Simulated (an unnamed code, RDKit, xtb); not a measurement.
# Isomers of C3H4F2S, a sample narrowed down, part 2 of 2

Which of a sample of isomers of C3H4F2S is the most stable in the gas at 298.15 K, and what are its properties? The sample is small against all isomers, and the most stable one of this formula need not be in it.

xtb, the unnamed code and PySCF; isolated molecules. The steps go on from the part before.

### 10 c288a at MP2/def2-TZVPP

Input file input.yaml:

```yaml
basis:
  gaussian: {orbitals: def2-TZVPP}
crystal:
  periodic: [false, false, false]
  atoms:
    - symbol: C
      position_ang: [0.531143, 1.157054, 0.464488]
    - symbol: C
      position_ang: [1.656681, 2.177432, 0.610635]
    - symbol: C
      position_ang: [1.116094, 0.046820, 1.333152]
    - symbol: F
      position_ang: [-0.630228, 1.622845, 0.969107]
    - symbol: F
      position_ang: [0.288950, 0.786825, -0.808476]
    - symbol: S
      position_ang: [2.407626, 1.189523, 1.964216]
    - symbol: H
      position_ang: [1.311733, 3.178735, 0.902145]
    - symbol: H
      position_ang: [2.290847, 2.231118, -0.285379]
    - symbol: H
      position_ang: [1.527193, -0.778670, 0.735277]
    - symbol: H
      position_ang: [0.420509, -0.333845, 2.093303]
correlation: {method: mp2, frozen_orbitals: {S: 5, F: 1, C: 1, H: 0}}
```

Started as:

```console
dft run input.yaml --threads 2 --pin off --max-ram 4350MiB --events-out events.jsonl --progress --plain --runs-dir runs
```

Output:

```text
Warning: RAYON_NUM_THREADS=2 ignored (pool sized by the plan → 2); use --threads N
Functional definition: HF
  name "HF"
  exchange = exact_x
  correlation = 0
1559 factors; integrals over basis functions are off by at most 7.9e-4 eV
mean field evaluation 1: about -19383.7781 eV, gradient 3.6e1 eV
mean field evaluation 2: about -19384.0965 eV, gradient 3.6e1 eV
mean field evaluation 4: about -19387.0932 eV, gradient 4.3e0 eV
mean field evaluation 8: about -19387.1566 eV, gradient 3.3e-1 eV
mean field evaluation 16: about -19387.1571 eV, gradient 5.3e-6 eV
mean field -19387.15710444 eV, -712.4648825012 hartree, gradient 5.3e-6 eV, S^2 0.000000; 0 other end points of the search recorded, 0 dependent functions left out
10 core orbitals not correlated: weight in the atoms' cores, before any rotation towards them, 1.000 or more for the frozen orbitals, at most 0.000 for the correlated occupied ones
reference -19387.15710444 eV, -712.4648825012 hartree; 18, 18 occupied and 225, 225 virtual orbitals, 1559 factors
second order -31.55535119 eV of doubles, -0.00000000 eV of singles
Total energy: -19418.71245563 eV, -713.6245202683 hartree
```

It took 7.2 s on 2 threads of Intel Xeon, shared host; peak memory 0.7 GiB.

### 11 c282a at CCSD(T)/def2-SVP

Input file input.yaml:

```yaml
crystal:
  periodic: [false, false, false]
  atoms:
    - {symbol: C, position_ang: [0.093839, 2.285148, -0.083377]}
    - {symbol: C, position_ang: [1.579490, 2.287429, -0.167313]}
    - {symbol: C, position_ang: [2.287394, 2.452690, 1.164799]}
    - {symbol: F, position_ang: [1.900208, 3.616424, 1.733243]}
    - {symbol: F, position_ang: [1.915166, 1.452171, 1.994079]}
    - {symbol: S, position_ang: [2.451108, 2.133222, -1.522106]}
    - {symbol: H, position_ang: [-0.232846, 1.473376, 0.587745]}
    - {symbol: H, position_ang: [-0.361792, 2.163735, -1.072416]}
    - {symbol: H, position_ang: [-0.247331, 3.226275, 0.379232]}
    - {symbol: H, position_ang: [3.382953, 2.446683, 1.052176]}
basis:
  gaussian: {orbitals: def2-SVP}
total_charge: 0
correlation: {method: ccsd_t, frozen_orbitals: {S: 5, F: 1, C: 1, H: 0}}
```

Started as:

```console
dft run input.yaml --threads 2 --pin off --max-ram 4350MiB --events-out events.jsonl --progress --plain --runs-dir runs
```

Output, cut to the lines that bear on the results:

```text
Warning: RAYON_NUM_THREADS=2 ignored (pool sized by the plan → 2); use --threads N
Functional definition: HF
  name "HF"
[...]
1064 factors; integrals over basis functions are off by at most 1.5e-3 eV
[...]
mean field -19372.98107981 eV, -711.9439232048 hartree, gradient 1.0e-5 eV, S^2 0.000000; 0 other end points of the search recorded, 0 dependent functions left out; unrestricted orbitals would lower it
10 core orbitals not correlated: weight in the atoms' cores, before any rotation towards them, 1.000 or more for the frozen orbitals, at most 0.000 for the correlated occupied ones
reference -19372.98107981 eV, -711.9439232048 hartree; 18, 18 occupied and 80, 80 virtual orbitals, 1064 factors
second order -24.50687659 eV of doubles, -0.00000000 eV of singles
cycle   1  -24.91161437 eV  change   -4.0e-1 eV  update   1.2e-1
[...]
cycle  10  -25.68953106 eV  change   -2.0e-5 eV  update   1.2e-5
perturbative correction -0.74767938 eV, -0.0274767105 hartree
Total energy: -19399.41829025 eV, -712.9154727688 hartree
```

Run time: 12 s. Hardware: 2 threads of Intel Xeon, shared host; peak memory 0.56 GiB.

For c282a the log finds that unrestricted Hartree-Fock orbitals lie lower, a sign to watch the closed-shell reference there.

### 12 Putting it together

Energies in kcal/mol from c288a; G adds the thermal terms to the CCSD(T)/def2-SVP + MP2/def2-TZVPP - MP2/def2-SVP energy. The columns left of the relaxed level are at the tight-binding geometries.

```
label               SMILES     spin  GFN2-xTB  HF/STO-3G  r2SCAN-D4/def2-SVP  PBE0-D3(BJ)/def2-SVP  HF/def2-SVP  MP2/def2-SVP  CCSD(T)/def2-SVP + MP2/def2-TZVPP - MP2/def2-SVP     G  share at equilibrium     T1
c288a           FC1(F)CSC1  singlet       0.0        0.0                 0.0                   0.0          0.0           0.0                                               0.0   0.0                77.2 %  0.011
c282a          CC(=S)C(F)F  singlet       9.6       33.4                 0.4                   3.8         -0.9          -2.4                                               2.1   0.7                22.8 %  0.014
c040a  F[C@@H]1C[C@H](F)S1  singlet       5.5        5.4                 7.8                   8.3         10.6           9.4                                               7.4   7.8               < 0.1 %  0.011
c384a        FC[C@]1(F)CS1  singlet      10.5       27.1                10.5                  11.4         12.1           9.4                                              11.7  11.3               < 0.1 %  0.011
```

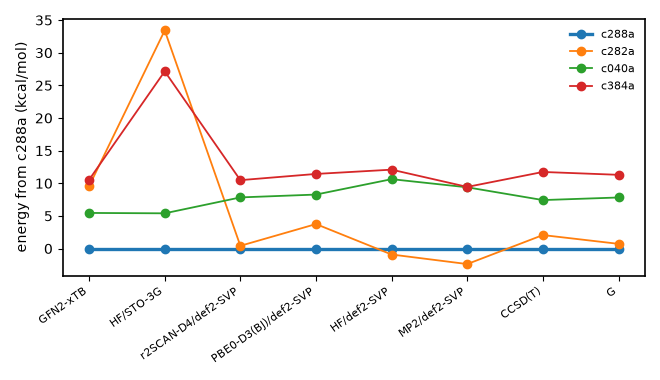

The finalists at each level, measured from c288a.

Lowest found: c288a, `FC1(F)CSC1`, a singlet of point group Cs. Bond lengths: C1–C2 1.526 Å, C1–C3 1.526 Å, C1–F4 1.349 Å, C1–F5 1.348 Å, C2–S6 1.836 Å, C3–S6 1.836 Å, C2–H7 1.098 Å, C2–H8 1.099 Å, C3–H9 1.099 Å, C3–H10 1.098 Å. Some angles: C1–C2–S6 90.7°, C2–C1–C3 98.6°, C2–C1–F4 111.6°, C2–C1–F5 114.0°, C3–C1–F4 111.6°, C3–C1–F5 114.0°, F4–C1–F5 107.1°, C1–C3–S6 90.7°, C2–S6–C3 78.1°, C1–C2–H7 113.8°.

```xyz
10

C     0.5311    1.1571    0.4645
C     1.6567    2.1774    0.6106
C     1.1161    0.0468    1.3332
F    -0.6302    1.6228    0.9691
F     0.2889    0.7868   -0.8085
S     2.4076    1.1895    1.9642
H     1.3117    3.1787    0.9021
H     2.2908    2.2311   -0.2854
H     1.5272   -0.7787    0.7353
H     0.4205   -0.3338    2.0933
```

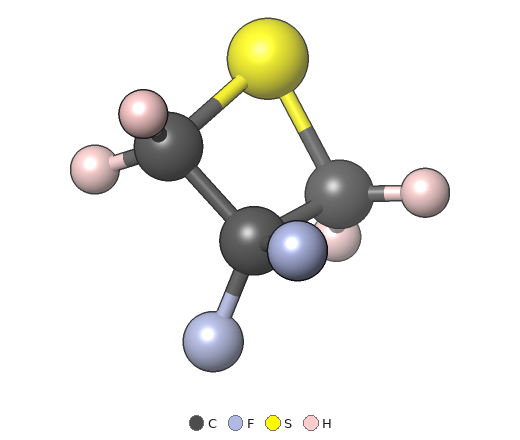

The lowest structure found, seen from a chosen angle (carbon dark grey, fluorine light blue, sulfur yellow, hydrogen pink).

### 13 Results

This closing draws on all 2 parts.

```
                                                       quantity                                                                     value
                                         lowest structure found                                                   FC1(F)CSC1, singlet, Cs
                                                  next finalist                            CC(=S)C(F)F, singlet, 0.7 kcal/mol higher in G
                      share at equilibrium, among the finalists                                                                    77.2 %
                                                         funnel  13 starts, 13 minima at GFN2-xTB, 16 screening runs, 6 relaxed, 4 ranked
harmonic wavenumbers, lowest and highest (PBE0-D3(BJ)/def2-SVP)                                                          58 and 3189 cm⁻¹
                            rotational constants, same geometry                                             0.1816, 0.07287, 0.07191 cm⁻¹
```

**Reading.** `FC1(F)CSC1` comes out lowest. Its margin of 0.7 kcal/mol is inside the likely error of CCSD(T)/def2-SVP + MP2/def2-TZVPP - MP2/def2-SVP with harmonic terms (about 1.5 kcal/mol), so the order of the first two is not settled. GFN2-xTB, HF/STO-3G, r2SCAN-D4/def2-SVP and PBE0-D3(BJ)/def2-SVP already put its bonding pattern lowest among the structures in one piece; HF/def2-SVP and MP2/def2-SVP favour the singlet CC(=S)C(F)F. Lowest found is not proven lowest: the search is finite, and each finalist counts with one conformer. Only 9 drawn patterns were tried, so whole families of isomers are missing, and the result ranks this sample alone.
